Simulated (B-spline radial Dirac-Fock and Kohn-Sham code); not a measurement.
Neutral nobelium. Computed with a B-spline radial atomic code: Dirac partial waves in the static Dirac–Fock field with Furness–McCarthy exchange, no polarisation or absorption.

Before looking at the plot, say what to expect. Its caption: Integrated elastic and transport cross sections for electrons against energy.

The elastic and first transport cross sections are 14.0 and 3.87 bohr² at 405 eV, 6.50 and 0.858 bohr² at 3.45 keV and 0.846 and 0.00446 bohr² at 150 keV. Their ratio rises overall from 3.6 to 190 as the scattering turns forward.

The result:

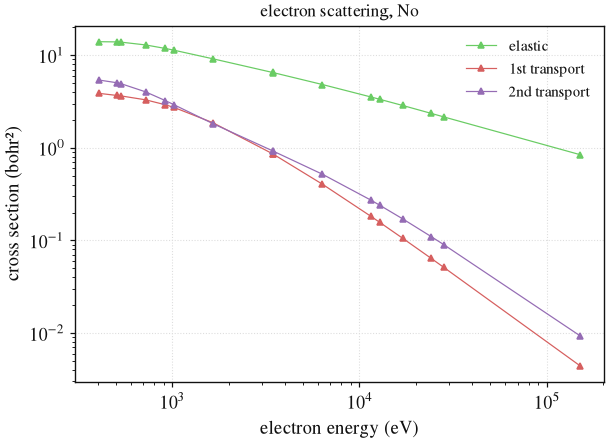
